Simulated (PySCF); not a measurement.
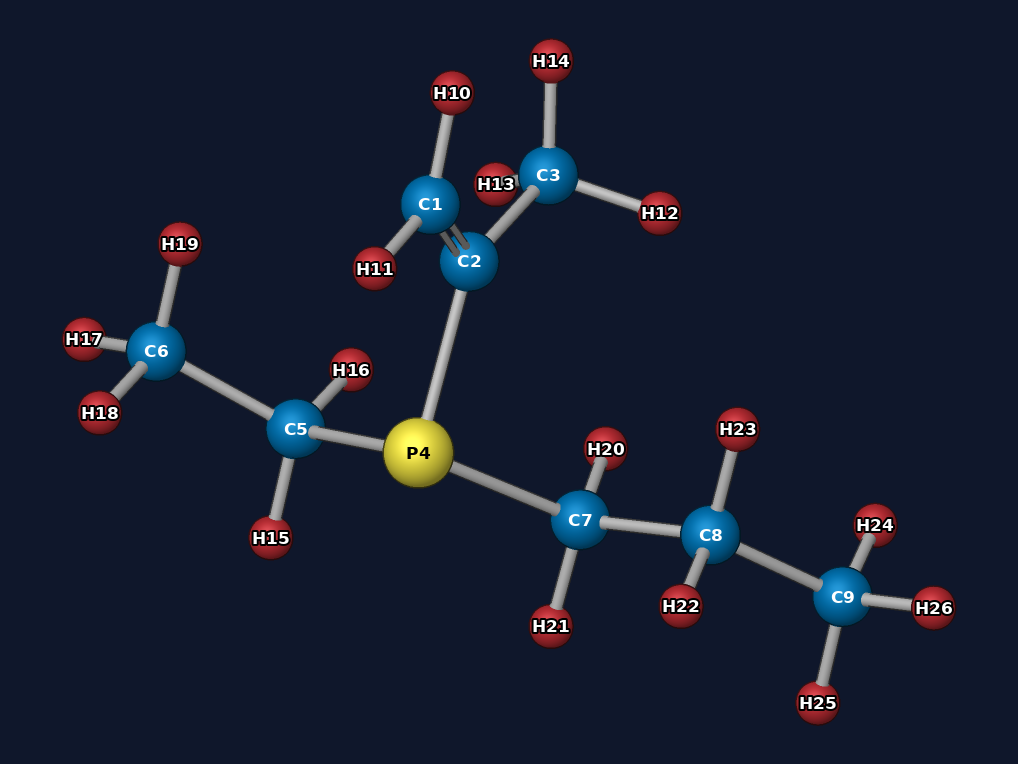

The questions are on isotropic NMR shieldings of the C atoms. The geometry was computed by an optimisation with GFN2-xTB. No frequency run is at hand to confirm it as a minimum. Method: GIAO PBE0/pcSseg-1 NMR shielding, non-relativistic, gas phase (PySCF 2.14.0).

List the isotropic NMR shieldings of the C atoms.

```json
{"atom": "C1", "σ (ppm)": "47.9"}
{"atom": "C2", "σ (ppm)": "33.0"}
{"atom": "C3", "σ (ppm)": "168.3"}
{"atom": "C5", "σ (ppm)": "162.1"}
{"atom": "C6", "σ (ppm)": "174.4"}
{"atom": "C7", "σ (ppm)": "152.4"}
{"atom": "C8", "σ (ppm)": "162.6"}
{"atom": "C9", "σ (ppm)": "167.8"}
```

The geometry is semi-empirical. Around P such bond lengths and angles can be off by a tenth of an ångström or more and by several degrees, and values that hang on the shape move with them.

Run time: the PBE0/pcSseg-1 NMR shielding run behind this (26 atoms in its input) took 2.8 min on one thread (processor not recorded).
